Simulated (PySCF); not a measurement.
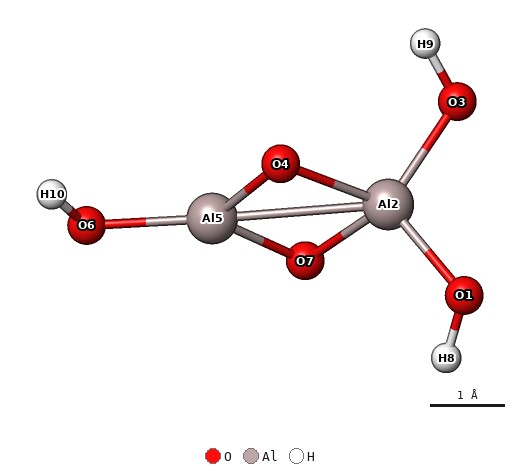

The structure as given in the input (ball-and-stick view, seen at a tilt; atoms are numbered from 1 in the order of the input). Sticks mark near contacts.

**Excited-state calculation, with input and output: Al2H3O5 (charge −1)**

Al2H3O5, charge −1, computed with TDDFT CAM-B3LYP/def2-SVPD, vertical, gas phase, core orbitals frozen in the response (PySCF 2.14.0).

The geometry comes from this level: PBE0-D3(BJ)/def2-SVP.

The input:
```
{"job": {"kind": "uv", "xc": "CAM-B3LYP", "basis": "def2-SVPD", "nstates": 6, "ntriplets": 2, "ip": true}, "charge": -1, "multiplicity": 1}
O     -1.517640    -0.544150    -1.926897
Al    -0.657316    -0.706996    -0.401314
O     -1.198688    -2.136379     0.470550
O     -0.621790     0.727634     0.753620
Al     1.047574     0.825588     0.398141
O      2.218598     1.934882     1.008492
O      1.152051    -0.479313    -0.694402
H     -0.891961    -0.324319    -2.621347
H     -1.355593    -1.903222     1.388794
H      1.866439     2.580496     1.625668
```

The first line tells a small driver script what to run in PySCF; the rest is the geometry in Å.

Command:
```bash
OMP_NUM_THREADS=1 python <driver script> task.json out
```

What the program printed:
```
coarse grid: 10544 points
cycle   1  E = -862.0264303946  dE =  7.030e-01  |g| = 1.622e+00  |ddm| = 4.515e+00
cycle   2  E = -861.4494066329  dE =  5.770e-01  |g| = 2.392e+00  |ddm| = 4.554e+00
cycle   3  E = -862.5491644260  dE = -1.100e+00  |g| = 1.246e-01  |ddm| = 2.628e+00
cycle   4  E = -862.5506675512  dE = -1.503e-03  |g| = 9.997e-02  |ddm| = 2.475e-01
cycle   5  E = -862.5525110007  dE = -1.843e-03  |g| = 1.011e-02  |ddm| = 1.005e-01
cycle   6  E = -862.5525369424  dE = -2.594e-05  |g| = 2.697e-03  |ddm| = 2.825e-02
cycle   7  E = -862.5525385236  dE = -1.581e-06  |g| = 2.058e-03  |ddm| = 7.372e-03
final grid: 95936 points
cycle   8  E = -862.7064627265  dE = -2.386e-05  |g| = 3.439e-03  |ddm| = 3.803e-02
cycle   9  E = -862.7064597060  dE =  3.020e-06  |g| = 5.410e-03  |ddm| = 7.957e-03
cycle  10  E = -862.7064650919  dE = -5.386e-06  |g| = 3.186e-04  |ddm| = 4.501e-03
cycle  11  E = -862.7064651022  dE = -1.028e-08  |g| = 2.930e-04  |ddm| = 6.398e-04
cycle  12  E = -862.7064651186  dE = -1.638e-08  |g| = 2.514e-05  |ddm| = 2.757e-04
cycle  13  E = -862.7064651188  dE = -2.353e-10  |g| = 1.157e-05  |ddm| = 6.621e-05
```

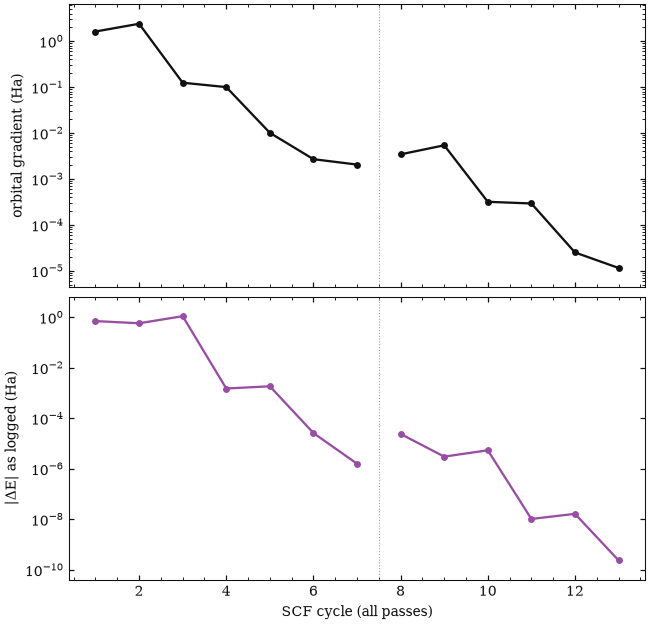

Convergence of the self-consistent field: orbital gradient and size of the energy change against the SCF cycle. The dotted line marks the change from a coarse to the final integration grid. The first 7 cycles use a coarse grid, the final grid takes over at cycle 8, and the field converges after 13 cycles in all.

```
converged SCF energy = -862.7064651188

Static polarisability (au): isotropic 67.088, principal 61.062 63.661 76.541

Singlet excitations
state   eV       nm        f      main configurations
  1   5.0336    246.3   0.00019   H->L 0.85
  2   5.1518    240.7   0.03136   H-1->L 0.88
  3   5.7967    213.9   0.02018   H-2->L 0.69, H-2->L+1 0.09
  4   6.1688    201.0   0.04552   H-4->L 0.55, H-3->L 0.12
  5   6.3540    195.1   0.07438   H-3->L 0.49, H-3->L+1 0.18, H-4->L 0.11
  6   6.5756    188.6   0.07786   H-5->L 0.38, H->L+1 0.27

Triplet excitations (Tamm-Dancoff, eV): 4.8638 4.9812
Vertical ionisation energy (delta-SCF) = 5.5994 eV
```

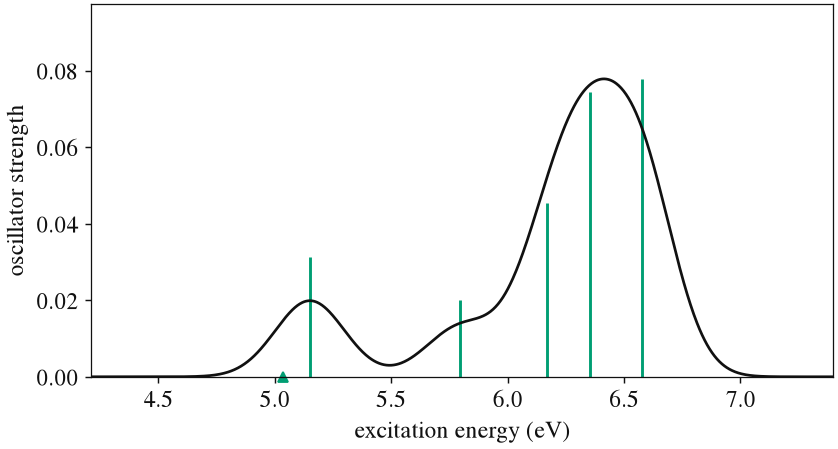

Computed excitations as sticks (degenerate states added up, dark ones marked on the axis), with a Gaussian envelope of 0.35 eV full width at half maximum, scaled to the tallest. Of the 6 states the lowest lies at 5.03 eV (f = 0.000); the strongest line is at 6.58 eV, or 189 nm (f = 0.078).

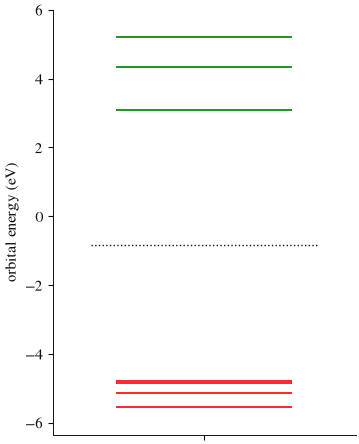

Orbital energies near the frontier; the dotted line parts filled from empty levels, and levels within 0.02 eV of each other stand side by side. Highest filled −4.78 eV, lowest empty 3.09 eV, 7.87 eV apart.

Key numbers:

| quantity | value |
| --- | --- |
| outcome | converged |
| total energy | −862.706465 hartree |
| HOMO | −4.78 eV |
| LUMO | 3.09 eV |
| mean polarisability | 67.09 a.u. |
| vertical ionisation energy | 5.60 eV |
| lowest singlet excitation | 5.03 eV |
| hardware | 1 CPU thread, shared host |
| wall time | 2.5 min |
| peak memory | 1 GiB |

Hardware: one thread of Arm Neoverse V2. The machine was shared with other jobs.
